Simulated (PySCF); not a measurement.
```xyz
4
charge 0, multiplicity 1
N     0.0273   -0.4259    0.9656
H     0.4186    0.3126    1.5370
H     0.6305   -1.2326    1.0682
H    -0.8683   -0.6712    1.3692
```

Work out the structure from the coordinates.

The molecule is NH3. This geometry has C3v symmetry. Coordination: 1 N trigonal pyramidal.

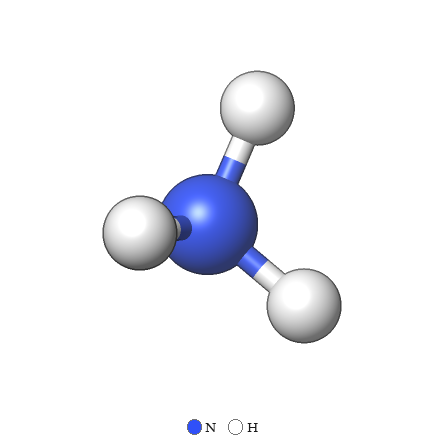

Figure made from data computed with PySCF.

A run of the MP2/def2-QZVPP calculation behind this (4 atoms in its input) took 0.9 s of wall time on 4 threads of Arm Neoverse V1. The host was shared, so the time is rough.
